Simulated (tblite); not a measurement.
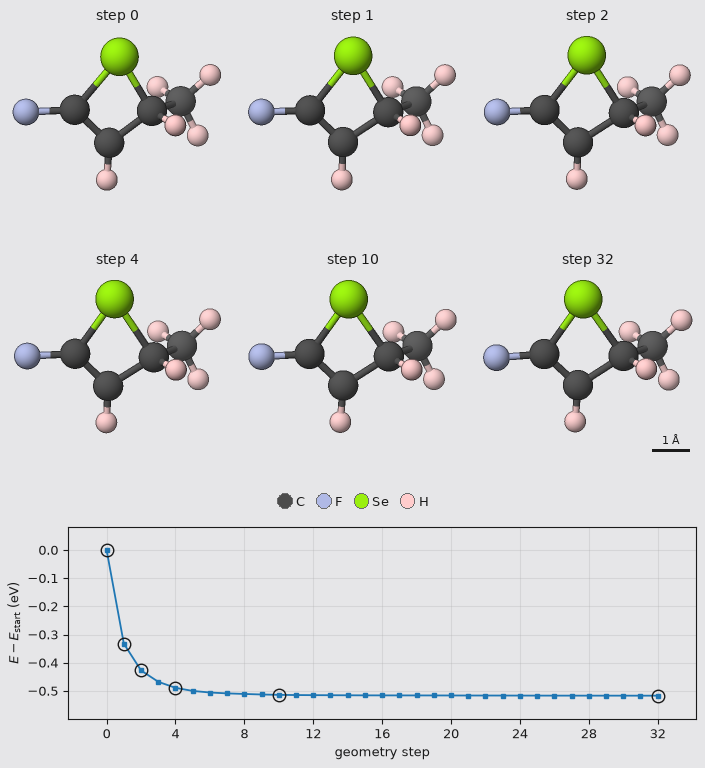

Frames of a relaxation of C$_{4}$H$_{5}$FSe, marked on the history of the run. The picture is a ball-and-stick view, seen at a tilt.

Method: tblite 0.8.0, GFN2-xTB geometry optimisation, gas phase. 

What happens along the run?

Answer. The Se atom moves most after the best rigid fit: 0.20 Å. By element the largest moves are Se 0.20 Å, H 0.08 Å, C 0.06 Å, F 0.05 Å. Near-neighbour distances that change, for instance: C–Se 1.827 → 2.035 Å, C–C 1.375 → 1.327 Å, C–Se 1.957 → 1.913 Å, C–H 1.120 → 1.092 Å. Among the angles between lasting bonds that change: C–C–Se 98.3° → 89.8°, C–C–C 96.4° → 101.6°, C–C–Se 96.6° → 101.0°. The energy falls by 0.517 eV in 32 geometry steps. From step 0 to 1: a C atom moves most (0.05 Å), energy −0.332 eV. From step 1 to 2: the Se atom moves most (0.04 Å), energy −0.095 eV. From step 2 to 4: the Se atom moves most (0.06 Å), energy −0.062 eV. From step 4 to 10: the Se atom moves most (0.04 Å), energy −0.025 eV. From step 10 to 32: the F atom moves most (0.04 Å), energy −0.003 eV.

```json
{"step": "0", "E − E(0), eV": "0.0000"}
{"step": "1", "E − E(0), eV": "-0.3321"}
{"step": "2", "E − E(0), eV": "-0.4273"}
{"step": "3", "E − E(0), eV": "-0.4675"}
{"step": "4", "E − E(0), eV": "-0.4889"}
{"step": "5", "E − E(0), eV": "-0.4999"}
{"step": "6", "E − E(0), eV": "-0.5055"}
{"step": "7", "E − E(0), eV": "-0.5086"}
{"step": "8", "E − E(0), eV": "-0.5106"}
{"step": "9", "E − E(0), eV": "-0.5126"}
{"step": "10", "E − E(0), eV": "-0.5139"}
{"step": "11", "E − E(0), eV": "-0.5145"}
{"step": "12", "E − E(0), eV": "-0.5149"}
{"step": "13", "E − E(0), eV": "-0.5151"}
{"step": "15", "E − E(0), eV": "-0.5156"}
{"step": "16", "E − E(0), eV": "-0.5157"}
{"step": "17", "E − E(0), eV": "-0.5158"}
{"step": "18", "E − E(0), eV": "-0.5159"}
{"step": "19", "E − E(0), eV": "-0.5159"}
{"step": "20", "E − E(0), eV": "-0.5161"}
{"step": "22", "E − E(0), eV": "-0.5162"}
{"step": "23", "E − E(0), eV": "-0.5163"}
{"step": "24", "E − E(0), eV": "-0.5164"}
{"step": "25", "E − E(0), eV": "-0.5165"}
{"step": "26", "E − E(0), eV": "-0.5166"}
{"step": "27", "E − E(0), eV": "-0.5166"}
{"step": "29", "E − E(0), eV": "-0.5167"}
{"step": "30", "E − E(0), eV": "-0.5167"}
{"step": "31", "E − E(0), eV": "-0.5167"}
{"step": "32", "E − E(0), eV": "-0.5167"}
```
